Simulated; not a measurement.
Molecular dynamics of SnH$_{6}$SO (part 1 of 3)

SnH$_{6}$SO, computed with RHF/def2-SVP.

It belongs to a series of runs on one base structure; here: dynamics from the highest image of the converged band. Figures and captions count atoms from 1; the log counts them from 0 in places.

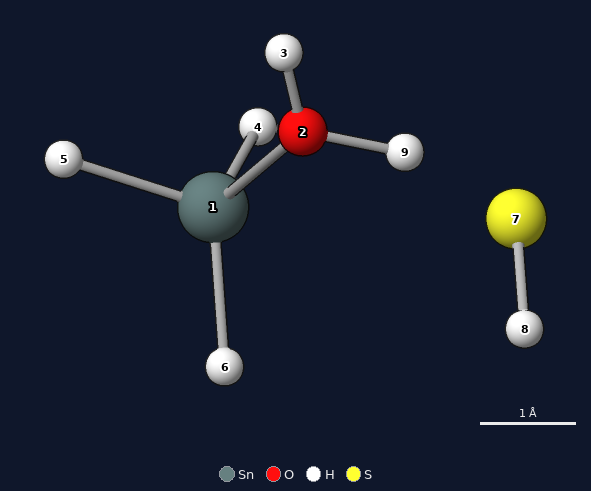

Figure 1. The starting structure (ball-and-stick view, seen at an oblique angle; atoms are numbered from 1 in the order of the input). Sticks mark near contacts. Bond lengths as drawn: H–O 0.95 to 1.14 Å, H–S 1.34 Å, H–Sn 1.69 to 1.72 Å and O–Sn 2.10 Å.

## The input
```yaml
crystal:
  periodic: [false, false, false]
  atoms:
    - { symbol: Sn, position_ang: [-0.051081, -0.039643, -0.170231] }
    - { symbol: O, position_ang: [-0.233728, -0.435366, 1.884176] }
    - { symbol: H, position_ang: [-0.254188, 0.206817, 2.582904] }
    - { symbol: H, position_ang: [1.522239, 0.453737, -0.536878] }
    - { symbol: H, position_ang: [-1.085775, 1.331652, -0.137072] }
    - { symbol: H, position_ang: [-0.784681, -1.303855, -1.01206] }
    - { symbol: S, position_ang: [1.586567, -2.417696, 1.242903] }
    - { symbol: H, position_ang: [0.685983, -3.397403, 1.107823] }
    - { symbol: H, position_ang: [0.514765, -1.288742, 1.951234] }
basis:
  gaussian: { orbitals: def2-SVP }
hamiltonian:
  xc: hf
md:
  timestep: 0.5
  n_steps: 200
  ensemble: nve
  temperature: 300.0
  initial_velocities: maxwell_boltzmann
  seed: 4563
```

Machine: 1 thread of AMD EPYC (Zen 5), 16 GiB of memory available, shared host.

Launched with:
```bash
dft run input.yaml --threads 1 --pin off --max-ram 2048MiB --backend cpu --events-out ev --progress --plain --runs-dir out
```

## Output
```
Engine: dft, x86_64-unknown-linux-gnu
Functional definition: HF
  exchange = exact_x
  correlation = 0
1011 factors; integrals over basis functions are off by at most 3.6e-4 eV
mean field evaluation 1: about -18746.2490 eV, gradient 2.9e1 eV
mean field evaluation 2: about -18746.2535 eV, gradient 2.9e1 eV
mean field evaluation 4: about -18748.3459 eV, gradient 2.9e0 eV
mean field evaluation 8: about -18748.3731 eV, gradient 1.4e-4 eV
mean field -18748.37314516 eV, -688.9900049810 hartree, gradient 1.9e-5 eV, S^2 0.000000; 0 other end points of the search recorded, 0 dependent functions left out
the calculation of the forces begins
reference -18748.37314516 eV, -688.9900049810 hartree; 26, 26 occupied and 62, 62 virtual orbitals, 1011 factors
md step     0: t =     0.00 fs  T =   300.0 K  F+E_penalty+E_count = -18748.37314516 eV  E_kin = 0.271446 eV  conserved = -18748.10169916 eV  (27 SCF iters)
these checks for a lower state are left out or cut short: starts, cluster_reference, orbital_swaps, neighbouring_geometries, increment
1011 factors; integrals over basis functions are off by at most 3.6e-4 eV
mean field evaluation 16: about -18748.3707 eV, gradient 4.7e-5 eV
mean field -18748.37067844 eV, -688.9899143307 hartree, gradient 4.7e-5 eV, S^2 0.000000; 0 other end points of the search recorded, 0 dependent functions left out
the calculation of the forces begins
reference -18748.37067844 eV, -688.9899143307 hartree; 26, 26 occupied and 62, 62 virtual orbitals, 1011 factors
md step     1: t =     0.50 fs  T =   297.3 K  F+E_penalty+E_count = -18748.37067844 eV  E_kin = 0.269000 eV  conserved = -18748.10167879 eV  (24 SCF iters)
[... from here on the SCF iterations and repeated set-up lines of each step are left out, up to the last step ...]
md step     2: t =     1.00 fs  T =   289.6 K  F+E_penalty+E_count = -18748.36364078 eV  E_kin = 0.262035 eV  conserved = -18748.10160595 eV  (23 SCF iters)
md step     3: t =     1.50 fs  T =   278.2 K  F+E_penalty+E_count = -18748.35321950 eV  E_kin = 0.251732 eV  conserved = -18748.10148730 eV  (23 SCF iters)
md step     4: t =     2.00 fs  T =   265.2 K  F+E_penalty+E_count = -18748.34131809 eV  E_kin = 0.239977 eV  conserved = -18748.10134078 eV  (23 SCF iters)
md step     5: t =     2.50 fs  T =   253.2 K  F+E_penalty+E_count = -18748.33026753 eV  E_kin = 0.229075 eV  conserved = -18748.10119210 eV  (23 SCF iters)
md step     6: t =     3.00 fs  T =   244.6 K  F+E_penalty+E_count = -18748.32242569 eV  E_kin = 0.221358 eV  conserved = -18748.10106814 eV  (23 SCF iters)
md step     7: t =     3.50 fs  T =   241.8 K  F+E_penalty+E_count = -18748.31976520 eV  E_kin = 0.218775 eV  conserved = -18748.10098998 eV  (23 SCF iters)
md step     8: t =     4.00 fs  T =   246.0 K  F+E_penalty+E_count = -18748.32355329 eV  E_kin = 0.222584 eV  conserved = -18748.10096943 eV  (23 SCF iters)
md step     9: t =     4.50 fs  T =   257.7 K  F+E_penalty+E_count = -18748.33418487 eV  E_kin = 0.233176 eV  conserved = -18748.10100897 eV  (23 SCF iters)
md step    10: t =     5.00 fs  T =   276.4 K  F+E_penalty+E_count = -18748.35116465 eV  E_kin = 0.250057 eV  conserved = -18748.10110718 eV  (23 SCF iters)
md step    11: t =     5.50 fs  T =   300.5 K  F+E_penalty+E_count = -18748.37315935 eV  E_kin = 0.271893 eV  conserved = -18748.10126616 eV  (23 SCF iters)
md step    12: t =     6.00 fs  T =   327.7 K  F+E_penalty+E_count = -18748.39800400 eV  E_kin = 0.296506 eV  conserved = -18748.10149760 eV  (23 SCF iters)
md step    13: t =     6.50 fs  T =   354.5 K  F+E_penalty+E_count = -18748.42258211 eV  E_kin = 0.320761 eV  conserved = -18748.10182066 eV  (23 SCF iters)
md step    14: t =     7.00 fs  T =   376.2 K  F+E_penalty+E_count = -18748.44263079 eV  E_kin = 0.340390 eV  conserved = -18748.10224090 eV  (23 SCF iters)
md step    15: t =     7.50 fs  T =   386.9 K  F+E_penalty+E_count = -18748.45275899 eV  E_kin = 0.350043 eV  conserved = -18748.10271586 eV  (22 SCF iters)
md step    16: t =     8.00 fs  T =   380.3 K  F+E_penalty+E_count = -18748.44719345 eV  E_kin = 0.344080 eV  conserved = -18748.10311320 eV  (22 SCF iters)
md step    17: t =     8.50 fs  T =   352.1 K  F+E_penalty+E_count = -18748.42180518 eV  E_kin = 0.318601 eV  conserved = -18748.10320459 eV  (22 SCF iters)
md step    18: t =     9.00 fs  T =   303.5 K  F+E_penalty+E_count = -18748.37740583 eV  E_kin = 0.274651 eV  conserved = -18748.10275506 eV  (23 SCF iters)
md step    19: t =     9.50 fs  T =   244.4 K  F+E_penalty+E_count = -18748.32290383 eV  E_kin = 0.221176 eV  conserved = -18748.10172801 eV  (23 SCF iters)
md step    20: t =    10.00 fs  T =   193.3 K  F+E_penalty+E_count = -18748.27534155 eV  E_kin = 0.174859 eV  conserved = -18748.10048299 eV  (23 SCF iters)
md step    21: t =    10.50 fs  T =   170.8 K  F+E_penalty+E_count = -18748.25421801 eV  E_kin = 0.154529 eV  conserved = -18748.09968889 eV  (23 SCF iters)
md step    22: t =    11.00 fs  T =   189.9 K  F+E_penalty+E_count = -18748.27164668 eV  E_kin = 0.171788 eV  conserved = -18748.09985855 eV  (23 SCF iters)
md step    23: t =    11.50 fs  T =   247.7 K  F+E_penalty+E_count = -18748.32502771 eV  E_kin = 0.224127 eV  conserved = -18748.10090036 eV  (28 SCF iters)
md step    24: t =    12.00 fs  T =   327.4 K  F+E_penalty+E_count = -18748.39839943 eV  E_kin = 0.296194 eV  conserved = -18748.10220556 eV  (23 SCF iters)
md step    25: t =    12.50 fs  T =   406.8 K  F+E_penalty+E_count = -18748.47127922 eV  E_kin = 0.368120 eV  conserved = -18748.10315957 eV  (23 SCF iters)
md step    26: t =    13.00 fs  T =   469.0 K  F+E_penalty+E_count = -18748.52788793 eV  E_kin = 0.424374 eV  conserved = -18748.10351357 eV  (23 SCF iters)
md step    27: t =    13.50 fs  T =   506.1 K  F+E_penalty+E_count = -18748.56129203 eV  E_kin = 0.457925 eV  conserved = -18748.10336669 eV  (23 SCF iters)
md step    28: t =    14.00 fs  T =   518.8 K  F+E_penalty+E_count = -18748.57237357 eV  E_kin = 0.469421 eV  conserved = -18748.10295272 eV  (23 SCF iters)
md step    29: t =    14.50 fs  T =   512.9 K  F+E_penalty+E_count = -18748.56654201 eV  E_kin = 0.464071 eV  conserved = -18748.10247143 eV  (23 SCF iters)
md step    30: t =    15.00 fs  T =   495.9 K  F+E_penalty+E_count = -18748.55071148 eV  E_kin = 0.448679 eV  conserved = -18748.10203248 eV  (23 SCF iters)
md step    31: t =    15.50 fs  T =   475.1 K  F+E_penalty+E_count = -18748.53151222 eV  E_kin = 0.429842 eV  conserved = -18748.10166999 eV  (23 SCF iters)
md step    32: t =    16.00 fs  T =   456.7 K  F+E_penalty+E_count = -18748.51462208 eV  E_kin = 0.413244 eV  conserved = -18748.10137825 eV  (23 SCF iters)
md step    33: t =    16.50 fs  T =   446.0 K  F+E_penalty+E_count = -18748.50473247 eV  E_kin = 0.403590 eV  conserved = -18748.10114244 eV  (23 SCF iters)
md step    34: t =    17.00 fs  T =   447.3 K  F+E_penalty+E_count = -18748.50568920 eV  E_kin = 0.404730 eV  conserved = -18748.10095933 eV  (23 SCF iters)
md step    35: t =    17.50 fs  T =   463.8 K  F+E_penalty+E_count = -18748.52048928 eV  E_kin = 0.419641 eV  conserved = -18748.10084856 eV  (23 SCF iters)
md step    36: t =    18.00 fs  T =   497.5 K  F+E_penalty+E_count = -18748.55095881 eV  E_kin = 0.450104 eV  conserved = -18748.10085491 eV  (23 SCF iters)
md step    37: t =    18.50 fs  T =   548.2 K  F+E_penalty+E_count = -18748.59707062 eV  E_kin = 0.496027 eV  conserved = -18748.10104355 eV  (23 SCF iters)
md step    38: t =    19.00 fs  T =   612.8 K  F+E_penalty+E_count = -18748.65599647 eV  E_kin = 0.554514 eV  conserved = -18748.10148217 eV  (23 SCF iters)
md step    39: t =    19.50 fs  T =   684.1 K  F+E_penalty+E_count = -18748.72118278 eV  E_kin = 0.618977 eV  conserved = -18748.10220539 eV  (23 SCF iters)
md step    40: t =    20.00 fs  T =   750.3 K  F+E_penalty+E_count = -18748.78200687 eV  E_kin = 0.678850 eV  conserved = -18748.10315729 eV  (22 SCF iters)
md step    41: t =    20.50 fs  T =   796.6 K  F+E_penalty+E_count = -18748.82488134 eV  E_kin = 0.720761 eV  conserved = -18748.10412067 eV  (22 SCF iters)
md step    42: t =    21.00 fs  T =   809.1 K  F+E_penalty+E_count = -18748.83679845 eV  E_kin = 0.732118 eV  conserved = -18748.10468055 eV  (22 SCF iters)
md step    43: t =    21.50 fs  T =   781.7 K  F+E_penalty+E_count = -18748.81164721 eV  E_kin = 0.707315 eV  conserved = -18748.10433231 eV  (22 SCF iters)
md step    44: t =    22.00 fs  T =   723.4 K  F+E_penalty+E_count = -18748.75736372 eV  E_kin = 0.654515 eV  conserved = -18748.10284914 eV  (23 SCF iters)
md step    45: t =    22.50 fs  T =   660.5 K  F+E_penalty+E_count = -18748.69839676 eV  E_kin = 0.597637 eV  conserved = -18748.10075926 eV  (23 SCF iters)
md step    46: t =    23.00 fs  T =   627.4 K  F+E_penalty+E_count = -18748.66704971 eV  E_kin = 0.567720 eV  conserved = -18748.09932952 eV  (23 SCF iters)
md step    47: t =    23.50 fs  T =   646.7 K  F+E_penalty+E_count = -18748.68480788 eV  E_kin = 0.585190 eV  conserved = -18748.09961829 eV  (23 SCF iters)
md step    48: t =    24.00 fs  T =   713.8 K  F+E_penalty+E_count = -18748.74727879 eV  E_kin = 0.645849 eV  conserved = -18748.10142997 eV  (28 SCF iters)
md step    49: t =    24.50 fs  T =   799.6 K  F+E_penalty+E_count = -18748.82697378 eV  E_kin = 0.723456 eV  conserved = -18748.10351798 eV  (23 SCF iters)
md step    50: t =    25.00 fs  T =   869.2 K  F+E_penalty+E_count = -18748.89120504 eV  E_kin = 0.786450 eV  conserved = -18748.10475524 eV  (22 SCF iters)
md step    51: t =    25.50 fs  T =   899.8 K  F+E_penalty+E_count = -18748.91902135 eV  E_kin = 0.814180 eV  conserved = -18748.10484181 eV  (23 SCF iters)
md step    52: t =    26.00 fs  T =   887.0 K  F+E_penalty+E_count = -18748.90667371 eV  E_kin = 0.802530 eV  conserved = -18748.10414348 eV  (23 SCF iters)
md step    53: t =    26.50 fs  T =   840.2 K  F+E_penalty+E_count = -18748.86330022 eV  E_kin = 0.760213 eV  conserved = -18748.10308750 eV  (23 SCF iters)
md step    54: t =    27.00 fs  T =   775.8 K  F+E_penalty+E_count = -18748.80400897 eV  E_kin = 0.701948 eV  conserved = -18748.10206077 eV  (23 SCF iters)
md step    55: t =    27.50 fs  T =   710.6 K  F+E_penalty+E_count = -18748.74417882 eV  E_kin = 0.642939 eV  conserved = -18748.10123955 eV  (23 SCF iters)
md step    56: t =    28.00 fs  T =   658.5 K  F+E_penalty+E_count = -18748.69648641 eV  E_kin = 0.595812 eV  conserved = -18748.10067470 eV  (23 SCF iters)
md step    57: t =    28.50 fs  T =   629.4 K  F+E_penalty+E_count = -18748.66983929 eV  E_kin = 0.569481 eV  conserved = -18748.10035791 eV  (23 SCF iters)
md step    58: t =    29.00 fs  T =   628.9 K  F+E_penalty+E_count = -18748.66930027 eV  E_kin = 0.569032 eV  conserved = -18748.10026792 eV  (23 SCF iters)
md step    59: t =    29.50 fs  T =   658.6 K  F+E_penalty+E_count = -18748.69630131 eV  E_kin = 0.595907 eV  conserved = -18748.10039427 eV  (23 SCF iters)
md step    60: t =    30.00 fs  T =   716.2 K  F+E_penalty+E_count = -18748.74877013 eV  E_kin = 0.648027 eV  conserved = -18748.10074339 eV  (23 SCF iters)
md step    61: t =    30.50 fs  T =   795.4 K  F+E_penalty+E_count = -18748.82106631 eV  E_kin = 0.719735 eV  conserved = -18748.10133148 eV  (23 SCF iters)
md step    62: t =    31.00 fs  T =   886.0 K  F+E_penalty+E_count = -18748.90384980 eV  E_kin = 0.801689 eV  conserved = -18748.10216047 eV  (23 SCF iters)
md step    63: t =    31.50 fs  T =   973.7 K  F+E_penalty+E_count = -18748.98424323 eV  E_kin = 0.881064 eV  conserved = -18748.10317890 eV  (23 SCF iters)
md step    64: t =    32.00 fs  T =  1041.8 K  F+E_penalty+E_count = -18749.04689732 eV  E_kin = 0.942673 eV  conserved = -18748.10422423 eV  (23 SCF iters)
md step    65: t =    32.50 fs  T =  1074.0 K  F+E_penalty+E_count = -18749.07678066 eV  E_kin = 0.971809 eV  conserved = -18748.10497163 eV  (23 SCF iters)
md step    66: t =    33.00 fs  T =  1060.3 K  F+E_penalty+E_count = -18749.06430519 eV  E_kin = 0.959341 eV  conserved = -18748.10496427 eV  (23 SCF iters)
md step    67: t =    33.50 fs  T =  1003.7 K  F+E_penalty+E_count = -18749.01204097 eV  E_kin = 0.908195 eV  conserved = -18748.10384625 eV  (23 SCF iters)
md step    68: t =    34.00 fs  T =   925.6 K  F+E_penalty+E_count = -18748.93932316 eV  E_kin = 0.837521 eV  conserved = -18748.10180264 eV  (23 SCF iters)
md step    69: t =    34.50 fs  T =   860.6 K  F+E_penalty+E_count = -18748.87851321 eV  E_kin = 0.778694 eV  conserved = -18748.09981952 eV  (23 SCF iters)
md step    70: t =    35.00 fs  T =   840.8 K  F+E_penalty+E_count = -18748.85994169 eV  E_kin = 0.760781 eV  conserved = -18748.09916117 eV  (23 SCF iters)
md step    71: t =    35.50 fs  T =   876.8 K  F+E_penalty+E_count = -18748.89359239 eV  E_kin = 0.793337 eV  conserved = -18748.10025496 eV  (23 SCF iters)
md step    72: t =    36.00 fs  T =   951.3 K  F+E_penalty+E_count = -18748.96299648 eV  E_kin = 0.860727 eV  conserved = -18748.10226990 eV  (23 SCF iters)
md step    73: t =    36.50 fs  T =  1031.3 K  F+E_penalty+E_count = -18749.03704768 eV  E_kin = 0.933096 eV  conserved = -18748.10395205 eV  (27 SCF iters)
md step    74: t =    37.00 fs  T =  1087.3 K  F+E_penalty+E_count = -18749.08840358 eV  E_kin = 0.983781 eV  conserved = -18748.10462272 eV  (37 SCF iters)
md step    75: t =    37.50 fs  T =  1105.1 K  F+E_penalty+E_count = -18749.10430827 eV  E_kin = 0.999930 eV  conserved = -18748.10437808 eV  (37 SCF iters)
md step    76: t =    38.00 fs  T =  1086.1 K  F+E_penalty+E_count = -18749.08635572 eV  E_kin = 0.982753 eV  conserved = -18748.10360313 eV  (37 SCF iters)
md step    77: t =    38.50 fs  T =  1041.1 K  F+E_penalty+E_count = -18749.04472127 eV  E_kin = 0.942037 eV  conserved = -18748.10268421 eV  (37 SCF iters)
md step    78: t =    39.00 fs  T =   984.0 K  F+E_penalty+E_count = -18748.99223117 eV  E_kin = 0.890320 eV  conserved = -18748.10191162 eV  (37 SCF iters)
md step    79: t =    39.50 fs  T =   927.4 K  F+E_penalty+E_count = -18748.94047613 eV  E_kin = 0.839141 eV  conserved = -18748.10133529 eV  (37 SCF iters)
md step    80: t =    40.00 fs  T =   881.3 K  F+E_penalty+E_count = -18748.89840245 eV  E_kin = 0.797447 eV  conserved = -18748.10095553 eV  (37 SCF iters)
md step    81: t =    40.50 fs  T =   852.4 K  F+E_penalty+E_count = -18748.87203821 eV  E_kin = 0.771291 eV  conserved = -18748.10074678 eV  (38 SCF iters)
md step    82: t =    41.00 fs  T =   844.4 K  F+E_penalty+E_count = -18748.86471116 eV  E_kin = 0.764014 eV  conserved = -18748.10069669 eV  (37 SCF iters)
md step    83: t =    41.50 fs  T =   858.0 K  F+E_penalty+E_count = -18748.87718802 eV  E_kin = 0.776374 eV  conserved = -18748.10081416 eV  (38 SCF iters)
md step    84: t =    42.00 fs  T =   891.2 K  F+E_penalty+E_count = -18748.90753988 eV  E_kin = 0.806414 eV  conserved = -18748.10112620 eV  (37 SCF iters)
md step    85: t =    42.50 fs  T =   938.4 K  F+E_penalty+E_count = -18748.95077333 eV  E_kin = 0.849109 eV  conserved = -18748.10166409 eV  (37 SCF iters)
md step    86: t =    43.00 fs  T =   990.3 K  F+E_penalty+E_count = -18748.99848051 eV  E_kin = 0.896053 eV  conserved = -18748.10242736 eV  (38 SCF iters)
md step    87: t =    43.50 fs  T =  1034.1 K  F+E_penalty+E_count = -18749.03904154 eV  E_kin = 0.935690 eV  conserved = -18748.10335161 eV  (38 SCF iters)
md step    88: t =    44.00 fs  T =  1055.3 K  F+E_penalty+E_count = -18749.05905742 eV  E_kin = 0.954855 eV  conserved = -18748.10420202 eV  (36 SCF iters)
```

Timing: the run behind this (9 atoms in its input) took 2.6 min of wall time on one thread of AMD EPYC 9R45 (Zen 5). The machine was shared with other jobs. The program was a development build.
